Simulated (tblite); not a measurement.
**C$_{5}$H$_{15}$BN$_{2}$Si: geometry relaxation (part 1 of 4)**

The run: geometry relaxation of C$_{5}$H$_{15}$BN$_{2}$Si, SMILES N[SiH2]NBC1CCCC1. Method and program: GFN2-xTB geometry optimisation, gas phase (tblite 0.8.0).

It belongs to a series of runs on one base structure; here: H on B replaced by cPent.

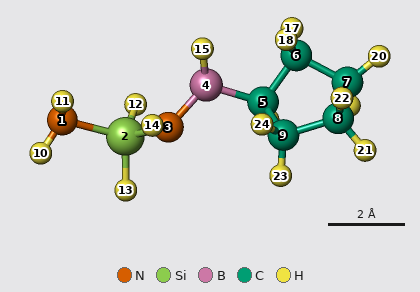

The starting structure (ball-and-stick view, seen at a tilt; atoms are numbered from 1 in the order of the input).

The input
```
{"job": {"kind": "relax", "xc": "GFN2-xTB", "basis": "xTB"}, "charge": 0, "multiplicity": 1}
N      4.583900     0.022300     0.085200
Si     3.085500    -0.708400    -0.597600
N      1.759500     0.433100    -0.435700
B      0.669500     0.006900     0.515200
C     -0.705400    -0.433100    -0.150600
C     -1.746500    -0.469900     0.956400
C     -2.981200    -0.571300     0.073300
C     -2.781400     0.683700    -0.761300
C     -1.278100     0.681200    -1.015000
H      5.252200     0.170300    -0.700000
H      4.393400     0.885400     0.625700
H      2.873900    -1.974700     0.127000
H      3.300400    -0.947400    -2.021800
H      2.041200     1.415400    -0.275300
H      0.547500     0.661100     1.515600
H     -0.640300    -1.382700    -0.685800
H     -1.609900    -1.327700     1.627200
H     -1.671300     0.506600     1.463200
H     -2.830600    -1.422400    -0.590800
H     -3.910700    -0.576200     0.649200
H     -3.357300     0.574900    -1.698400
H     -3.079800     1.594700    -0.188300
H     -1.041600     0.567100    -2.073200
H     -0.884500     1.631000    -0.603400
```

The first line tells a small driver script what to run in tblite; the rest is the geometry in Å.

Machine: 1 CPU thread, shared host.

Launched with:
```bash
OMP_NUM_THREADS=1 python <driver script> task.json out
```

Output
```
step      E/eV     max force
  0    -739.63021    3.147
  1    -739.97741    2.025
  2    -740.21368    1.207
  3    -740.29359    0.744
  4    -740.36864    0.508
  5    -740.40643    0.519
  6    -740.46106    0.535
  7    -740.51044    0.608
  8    -740.55556    0.509
  9    -740.59509    0.440
 10    -740.63629    0.424
 11    -740.68032    0.593
 12    -740.72318    0.443
 13    -740.75378    0.430
 14    -740.78068    0.393
 15    -740.81659    0.551
 16    -740.85116    0.466
 17    -740.88425    0.372
 18    -740.91298    0.481
 19    -740.93474    0.785
 20    -740.96490    0.478
 21    -740.99884    0.384
 22    -741.01976    0.397
 23    -741.03676    0.294
 24    -741.05096    0.241
 25    -741.06479    0.240
 26    -741.07983    0.258
 27    -741.09658    0.295
 28    -741.11353    0.260
 29    -741.12980    0.276
 30    -741.14534    0.248
 31    -741.16136    0.250
 32    -741.17514    0.221
 33    -741.18622    0.223
 34    -741.20054    0.272
 35    -741.21761    0.323
 36    -741.23496    0.276
 37    -741.24760    0.198
 38    -741.25525    0.159
 39    -741.26156    0.181
 40    -741.26901    0.208
 41    -741.27660    0.195
 42    -741.28243    0.195
 43    -741.28771    0.184
 44    -741.29320    0.181
 45    -741.29887    0.194
 46    -741.30595    0.187
 47    -741.31437    0.168
 48    -741.32237    0.179
 49    -741.32835    0.138
 50    -741.33248    0.130
 51    -741.33575    0.111
 52    -741.33874    0.118
 53    -741.34114    0.091
 54    -741.34278    0.083
 55    -741.34399    0.071
 56    -741.34507    0.086
 57    -741.34610    0.083
 58    -741.34693    0.061
 59    -741.34759    0.054
 60    -741.34829    0.058
 61    -741.34921    0.078
 62    -741.35025    0.078
 63    -741.35114    0.078
 64    -741.35187    0.075
 65    -741.35264    0.070
 66    -741.35367    0.084
 67    -741.35496    0.104
 68    -741.35618    0.090
 69    -741.35711    0.067
 70    -741.35773    0.054
 71    -741.35821    0.050
 72    -741.35855    0.037
 73    -741.35875    0.032
 74    -741.35893    0.035
 75    -741.35913    0.030
 76    -741.35934    0.034
 77    -741.35949    0.024
 78    -741.35960    0.023
 79    -741.35971    0.024
 80    -741.35985    0.032
 81    -741.36004    0.037
 82    -741.36023    0.027
 83    -741.36038    0.027
 84    -741.36047    0.023
 85    -741.36055    0.023
 86    -741.36064    0.025
 87    -741.36073    0.020
 88    -741.36082    0.015
 89    -741.36088    0.014
 90    -741.36092    0.013
 91    -741.36096    0.014
 92    -741.36102    0.015
 93    -741.36108    0.017
 94    -741.36116    0.016
 95    -741.36123    0.017
 96    -741.36129    0.019
 97    -741.36135    0.018
 98    -741.36139    0.014
 99    -741.36143    0.013
100    -741.36147    0.014
101    -741.36151    0.015
102    -741.36154    0.014
103    -741.36156    0.010
```

Trajectory as extended XYZ (Å, eV, eV/Å), 34 of the 104 frames kept, from step=0 to step=103
```
24
Properties=species:S:1:pos:R:3:forces:R:3 step=0 energy=-739.63021
N     4.5839    0.0223    0.0852   -0.8230   0.1000  -1.1230
Si    3.0855   -0.7084   -0.5976    0.7180   0.7210   0.4520
N     1.7595    0.4331   -0.4357   -0.3770  -0.5440   1.6050
B     0.6695    0.0069    0.5152    0.6670   2.5230  -1.7580
C    -0.7054   -0.4331   -0.1506    1.3370  -0.6560   1.0710
C    -1.7465   -0.4699    0.9564   -0.2010  -0.8960  -0.2040
C    -2.9812   -0.5713    0.0733   -0.1840   0.6130   0.8600
C    -2.7814    0.6837   -0.7613   -0.9410   0.0100  -0.3940
C    -1.2781    0.6812   -1.0150    0.4530   0.9620  -0.1160
H     5.2522    0.1703   -0.7000   -0.5600   0.2040   1.2980
H     4.3934    0.8854    0.6257    0.5500  -0.7450  -0.7150
H     2.8739   -1.9747    0.1270   -0.0320   0.2090  -0.0590
H     3.3004   -0.9474   -2.0218   -0.0660  -0.0190  -0.1300
H     2.0412    1.4154   -0.2753   -0.0260  -0.9870   0.0140
H     0.5475    0.6611    1.5156    0.4220  -0.5290  -0.1730
H    -0.6403   -1.3827   -0.6858   -0.2110   0.0180  -0.0770
H    -1.6099   -1.3277    1.6272   -0.0870   0.3950   0.0610
H    -1.6713    0.5066    1.4632   -0.4240  -0.7010   0.1810
H    -2.8306   -1.4224   -0.5908   -0.6070  -0.1710   0.3140
H    -3.9107   -0.5762    0.6492   -0.0250  -0.2330  -0.3620
H    -3.3573    0.5749   -1.6984    0.1510   0.5180   0.3830
H    -3.0798    1.5947   -0.1883   -0.0170  -0.6870  -0.6190
H    -1.0416    0.5671   -2.0732    0.1850   0.1770   0.1820
H    -0.8845    1.6310   -0.6034    0.0980  -0.2820  -0.6920
24
Properties=species:S:1:pos:R:3:forces:R:3 step=3 energy=-740.29359
N     4.5343    0.0272    0.0382    0.0380   0.0550  -0.0150
Si    3.1028   -0.6865   -0.5888   -0.2350  -0.5600  -0.4300
N     1.7817    0.4040   -0.3738    0.2990  -0.0770  -0.0280
B     0.6698    0.1388    0.4489   -0.4280   0.2780   0.0410
C    -0.6595   -0.4489   -0.1158   -0.4140   0.2430  -0.3200
C    -1.7443   -0.5010    0.9496    0.0500  -0.0810   0.0660
C    -2.9863   -0.5563    0.0936   -0.0480  -0.2140  -0.1060
C    -2.7958    0.6764   -0.7708    0.3200  -0.1300  -0.0020
C    -1.2672    0.6950   -1.0104    0.0140  -0.2500   0.0620
H     5.2440    0.1840   -0.6460    0.4770   0.0400  -0.0890
H     4.4240    0.8533    0.5957    0.0770   0.1730   0.2220
H     2.8729   -1.9558    0.1218   -0.0240   0.1670  -0.0220
H     3.2946   -0.9459   -2.0236   -0.0750   0.0380  -0.0100
H     2.0482    1.3674   -0.2702    0.4460   0.1680   0.1240
H     0.5751    0.6395    1.5075    0.1950   0.2700   0.1550
H    -0.6472   -1.3806   -0.6888    0.1490   0.0900   0.0590
H    -1.6168   -1.3194    1.6409   -0.0750  -0.2580   0.2300
H    -1.6983    0.4572    1.4761   -0.2080  -0.2830   0.2590
H    -2.8750   -1.4245   -0.5625   -0.4450  -0.1300   0.1910
H    -3.9228   -0.5885    0.6367   -0.1650   0.0040   0.0430
H    -3.3595    0.6043   -1.6929   -0.0820   0.1510  -0.1700
H    -3.0885    1.5672   -0.2201   -0.1670   0.0810  -0.0830
H    -1.0270    0.5777   -2.0644    0.1670   0.0110   0.0660
H    -0.8709    1.6353   -0.6401    0.1360   0.2150  -0.2440
24
Properties=species:S:1:pos:R:3:forces:R:3 step=6 energy=-740.46106
N     4.5228    0.0428    0.0043    0.1130   0.1330  -0.1810
Si    3.0986   -0.7231   -0.6261    0.1690   0.4680   0.1960
N     1.8122    0.3982   -0.3436   -0.1920   0.1570   0.0130
B     0.6326    0.2233    0.4266    0.4140  -0.2390   0.1990
C    -0.6778   -0.4293   -0.1238    0.1700  -0.0310   0.3560
C    -1.7507   -0.5327    0.9574   -0.2450  -0.0490   0.0180
C    -3.0010   -0.5704    0.0971   -0.1400  -0.0040  -0.0340
C    -2.7845    0.6638   -0.7795   -0.2960   0.0580  -0.0190
C    -1.2626    0.6926   -1.0105   -0.1460   0.2650  -0.1450
H     5.2946    0.1900   -0.6251    0.0710  -0.1140   0.0620
H     4.4439    0.8509    0.6064   -0.0790  -0.1850  -0.0320
H     2.8656   -1.9417    0.1238   -0.0740  -0.2280   0.0940
H     3.2832   -0.9447   -2.0449   -0.0200  -0.0790  -0.3750
H     2.1167    1.3571   -0.2512    0.3700  -0.0800   0.1290
H     0.6088    0.6726    1.5194   -0.1010   0.3630  -0.1070
H    -0.6281   -1.3674   -0.6838    0.1320   0.1300   0.0230
H    -1.6286   -1.3498    1.6674   -0.0160  -0.1530  -0.2350
H    -1.7378    0.4019    1.5197   -0.0940  -0.0580   0.1670
H    -2.9528   -1.4547   -0.5328   -0.1490  -0.2060  -0.0550
H    -3.9458   -0.5878    0.6368   -0.0070   0.1880   0.0670
H    -3.3619    0.6328   -1.7060    0.1300  -0.1180  -0.0150
H    -3.1091    1.5601   -0.2455    0.0400  -0.0310   0.0420
H    -0.9980    0.5787   -2.0560    0.0410  -0.1550  -0.1230
H    -0.8520    1.6565   -0.6891   -0.0900  -0.0310  -0.0450
24
Properties=species:S:1:pos:R:3:forces:R:3 step=9 energy=-740.59509
N     4.5332    0.0750   -0.0467   -0.1250  -0.0260  -0.1470
Si    3.1111   -0.7148   -0.6486   -0.0850   0.0280  -0.0440
N     1.8236    0.4215   -0.3260    0.3240  -0.1040  -0.0480
B     0.6465    0.2542    0.4484    0.1550   0.0560   0.1680
C    -0.6844   -0.4023   -0.0949    0.2350   0.0690   0.1540
C    -1.7858   -0.5640    0.9672    0.1210   0.0880  -0.1370
C    -3.0340   -0.5892    0.0900    0.0020   0.0980  -0.0240
C    -2.8015    0.6563   -0.7892    0.0950  -0.1080  -0.0280
C    -1.2749    0.7087   -1.0242    0.0950  -0.2690   0.1760
H     5.3622    0.1774   -0.6066   -0.0320  -0.0780   0.0730
H     4.4497    0.8297    0.6192    0.0500  -0.1500  -0.1100
H     2.8505   -1.9513    0.1321    0.0810   0.2500  -0.2500
H     3.2674   -0.9524   -2.1052   -0.0680   0.0400   0.3060
H     2.2358    1.3419   -0.2103   -0.0740  -0.1380   0.2180
H     0.6230    0.7669    1.5181   -0.1520   0.2360  -0.1670
H    -0.5880   -1.3321   -0.6716    0.0240   0.1800   0.1350
H    -1.6445   -1.4062    1.6540   -0.0920  -0.0430  -0.4280
H    -1.7899    0.3419    1.5848   -0.1160  -0.1180  -0.0530
H    -3.0468   -1.5078   -0.5122    0.0440   0.2470   0.0410
H    -3.9696   -0.5566    0.6490    0.0140   0.1580   0.0090
H    -3.3501    0.6381   -1.7275   -0.0580  -0.1810  -0.0840
H    -3.1254    1.5539   -0.2578    0.0130  -0.0890   0.0860
H    -0.9692    0.5544   -2.0620   -0.2220  -0.1530   0.0980
H    -0.8507    1.6765   -0.7389   -0.2270   0.0070   0.0550
24
Properties=species:S:1:pos:R:3:forces:R:3 step=12 energy=-740.72318
N     4.5282    0.1093   -0.1294    0.0790   0.1110  -0.0740
Si    3.1186   -0.7041   -0.6798   -0.0100  -0.3630  -0.1860
N     1.8674    0.4321   -0.2984   -0.0990  -0.0110   0.3580
B     0.6943    0.2980    0.4877   -0.3430   0.2160  -0.1790
C    -0.6539   -0.3631   -0.0394   -0.2640   0.1280  -0.3300
C    -1.8063   -0.5843    0.9565    0.1210   0.0110   0.0630
C    -3.0650   -0.5895    0.0829    0.1910   0.0610   0.0680
C    -2.8094    0.6352   -0.8058    0.1830   0.0030  -0.0180
C    -1.2738    0.6946   -1.0136   -0.0080   0.0420   0.0150
H     5.4256    0.1456   -0.5736   -0.0080  -0.1920  -0.0580
H     4.4638    0.7796    0.6152    0.0580   0.0040   0.0790
H     2.8482   -1.9250    0.0994    0.0730   0.0090  -0.1310
H     3.2397   -0.9545   -2.1227   -0.0260   0.0450   0.0970
H     2.3485    1.3054   -0.1275   -0.1860   0.1300   0.1870
H     0.6123    0.9123    1.4893    0.0250   0.2210   0.0200
H    -0.5377   -1.2696   -0.6350    0.1450  -0.1750   0.1090
H    -1.6763   -1.4771    1.5645   -0.0250  -0.1710  -0.1150
H    -1.8630    0.2623    1.6453    0.0360   0.0240  -0.0360
H    -3.1357   -1.5227   -0.4876    0.1240   0.2120  -0.0480
H    -3.9882   -0.4950    0.6628    0.1420   0.0480  -0.0350
H    -3.3426    0.6105   -1.7582    0.0170  -0.0960   0.0930
H    -3.1372    1.5270   -0.2605    0.0280  -0.0940  -0.1200
H    -0.9778    0.4992   -2.0496   -0.1280  -0.1180   0.1850
H    -0.8914    1.6934   -0.7814   -0.1250  -0.0430   0.0580
24
Properties=species:S:1:pos:R:3:forces:R:3 step=16 energy=-740.85116
N     4.5252    0.1732   -0.2346    0.0020   0.1630  -0.0910
Si    3.1222   -0.7123   -0.7136   -0.0900   0.3840   0.2480
N     1.9056    0.4266   -0.1863   -0.0160  -0.0150   0.1250
B     0.6661    0.4037    0.4927    0.0570   0.0470   0.1460
C    -0.6568   -0.3186   -0.0283    0.2220  -0.2260   0.2900
C    -1.8044   -0.6083    0.9558   -0.0860  -0.1160  -0.0270
C    -3.0589   -0.5738    0.0888   -0.1400  -0.0540  -0.0380
C    -2.7986    0.6152   -0.8218   -0.2910   0.0840   0.0500
C    -1.2860    0.6916   -1.0093   -0.0300  -0.0250  -0.1430
H     5.4733    0.0608   -0.5511   -0.1690  -0.2340  -0.0250
H     4.4944    0.7152    0.6155    0.0710  -0.1260  -0.0520
H     2.8608   -1.9238    0.0464    0.0150  -0.3170   0.0600
H     3.2073   -0.9485   -2.1442   -0.0210   0.0500  -0.1780
H     2.4039    1.2888    0.0017   -0.1150  -0.0100   0.1250
H     0.5987    1.1022    1.4501   -0.2010   0.0970  -0.1830
H    -0.4571   -1.2469   -0.5747    0.0250   0.0460  -0.0030
H    -1.7050   -1.5752    1.4495    0.1590   0.1180   0.1300
H    -1.9127    0.1852    1.6975    0.2940  -0.0840   0.0810
H    -3.1845   -1.4912   -0.4785    0.1390  -0.1720  -0.1190
H    -3.9695   -0.4251    0.6693    0.0000  -0.0640   0.0900
H    -3.3315    0.5581   -1.7679   -0.0460  -0.0450  -0.0600
H    -3.1443    1.4943   -0.2912   -0.0940   0.3500  -0.0280
H    -1.0081    0.4212   -2.0171    0.1530   0.1060  -0.3390
H    -0.9517    1.7074   -0.8080    0.1620   0.0440  -0.0610
24
Properties=species:S:1:pos:R:3:forces:R:3 step=19 energy=-740.93474
N     4.5268    0.2276   -0.2828   -0.7130  -0.1320  -0.3000
Si    3.1072   -0.6817   -0.6908    0.0020  -0.4160  -0.2180
N     1.9001    0.4216   -0.0962    0.1150   0.0340  -0.1010
B     0.6329    0.4463    0.5061   -0.0150  -0.2100   0.1440
C    -0.6502   -0.3278   -0.0173   -0.0500   0.2390  -0.2100
C    -1.7998   -0.6240    0.9554    0.1350   0.1180  -0.1110
C    -3.0530   -0.5684    0.0898    0.0330   0.0110  -0.0010
C    -2.8191    0.6273   -0.8182    0.2720   0.0130  -0.0940
C    -1.2966    0.6862   -1.0280    0.1630  -0.1710   0.1580
H     5.4464   -0.0328   -0.5636    0.3000  -0.2020  -0.0650
H     4.5211    0.6736    0.6128    0.2110   0.1050   0.2830
H     2.8793   -1.9784    0.0223    0.0980   0.3620  -0.2000
H     3.1919   -0.9304   -2.1624   -0.1160   0.2070   0.4880
H     2.3620    1.3007    0.0835    0.1650   0.0700   0.1090
H     0.5488    1.1996    1.4052   -0.3360   0.2020   0.0080
H    -0.4143   -1.2563   -0.5456    0.0050   0.0830  -0.0970
H    -1.6851   -1.5980    1.4200    0.0520  -0.0090   0.2390
H    -1.8599    0.1603    1.7128    0.0670  -0.1370   0.0730
H    -3.1409   -1.4770   -0.5078   -0.0770  -0.0260   0.1000
H    -3.9447   -0.4133    0.6846   -0.2560  -0.2560   0.0960
H    -3.3363    0.5167   -1.7678   -0.1380   0.1320  -0.0180
H    -3.1556    1.5367   -0.3162   -0.0590  -0.0330  -0.1380
H    -1.0134    0.4050   -2.0443    0.0040   0.2240   0.0910
H    -0.9592    1.7063   -0.8104    0.1370  -0.2090  -0.2370
```

Cost: the GFN2-xTB geometry optimisation behind this (24 atoms in its input) took 1.1 s (wall time) on one thread of Arm Neoverse V1, with a peak memory of 0.18 GiB. The machine was shared with other jobs, which can slow a run.
